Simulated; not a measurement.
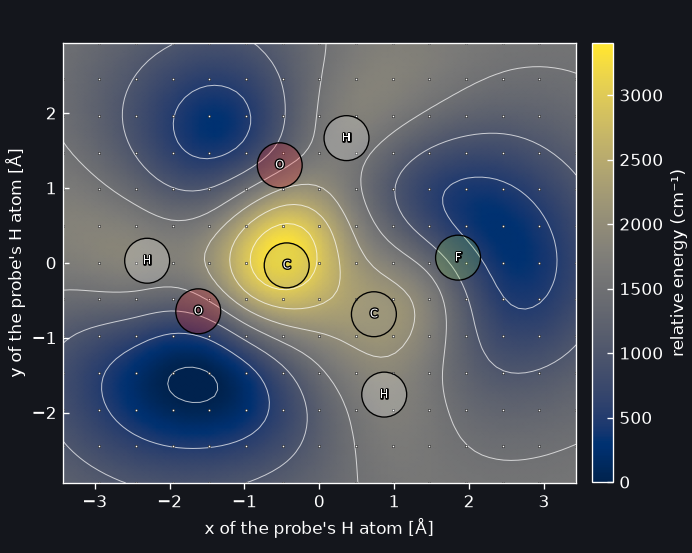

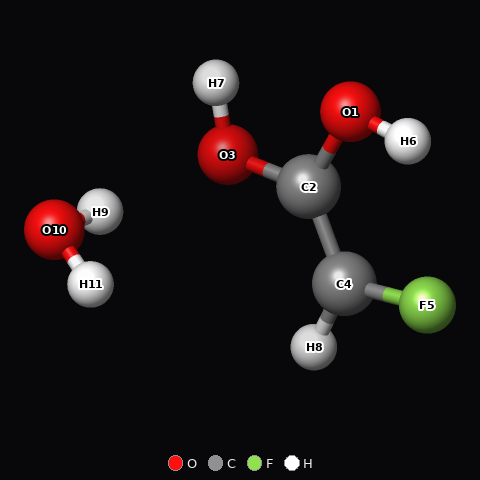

Energy landscape of C₂H₃FO₂ (SMILES OC(O)=CF) with the probe H2O. The probe is moved over a plane parallel to the molecule's main plane, 1.72 Å above it. First axis: x of the probe's H atom. Second axis: y of the probe's H atom. Nothing is relaxed (molecule and probe rigid, the probe upright with H nearest the plane). The grid has 15 × 13 points. Energies: cm⁻¹, counted from the lowest grid point. These are results of an electronic-structure code, RKS r2SCAN0-D4/def2-SVP, not measurements.

The picture shows a smooth colour map with a few white contour lines, dots at the grid points, labelled circles for the molecule's atoms, projected on the plane. Between grid points the surface is interpolated. The second picture is the structure at the lowest point.

### Describe this landscape.

The lowest grid point is at x of the probe's H atom = −1.96 Å, y of the probe's H atom = −1.47 Å. The bottom of the well lies between grid points, at about x of the probe's H atom = −1.68 Å, y of the probe's H atom = −1.61 Å, about 69 cm⁻¹ lower on the interpolated surface. There are further wells near x of the probe's H atom = 2.45 Å, y of the probe's H atom = 0.49 Å (284 cm⁻¹ above the lowest at that grid point); x of the probe's H atom = −1.47 Å, y of the probe's H atom = 1.96 Å (314 cm⁻¹ above the lowest at that grid point). The highest grid point, x of the probe's H atom = −0.49 Å, y of the probe's H atom = 0.00 Å, lies 3400 cm⁻¹ above the lowest. Fitted over the points near the minimum, the curvatures are about 0.15 and 0.31 eV/Å² along the soft and the stiff direction.

The input of one point:

```yaml
crystal:
  periodic: [false, false, false]
  atoms:
    - { symbol: O, position_ang: [-0.529057, 1.302195, 0.000427] }
    - { symbol: C, position_ang: [-0.435661, -0.034806, 0.000871] }
    - { symbol: O, position_ang: [-1.617017, -0.648297, -0.001524] }
    - { symbol: C, position_ang: [0.72879, -0.687279, 0.002025] }
    - { symbol: F, position_ang: [1.852945, 0.068187, -0.001799] }
    - { symbol: H, position_ang: [0.362955, 1.664566, 0.00475] }
    - { symbol: H, position_ang: [-2.299392, 0.026857, 0.022744] }
    - { symbol: H, position_ang: [0.866704, -1.760634, 0.003749] }
    - { symbol: H, position_ang: [-1.96, -1.47, 1.72] }
    - { symbol: O, position_ang: [-1.96, -1.47, 2.677347] }
    - { symbol: H, position_ang: [-1.029053, -1.47, 2.900622] }
basis:
  gaussian: { orbitals: def2-SVP }
hamiltonian:
  xc: { name: r2SCAN0 }
  dispersion: d4
output:
  forces: true
```

Each point was launched as `dft run input.yaml --threads 1 --pin off --max-ram 2560MiB --backend cpu --events-out ev --progress --plain --runs-dir out`. The whole map (195 points run) took 45 min on 1 thread of Arm Neoverse N1 (shared host).
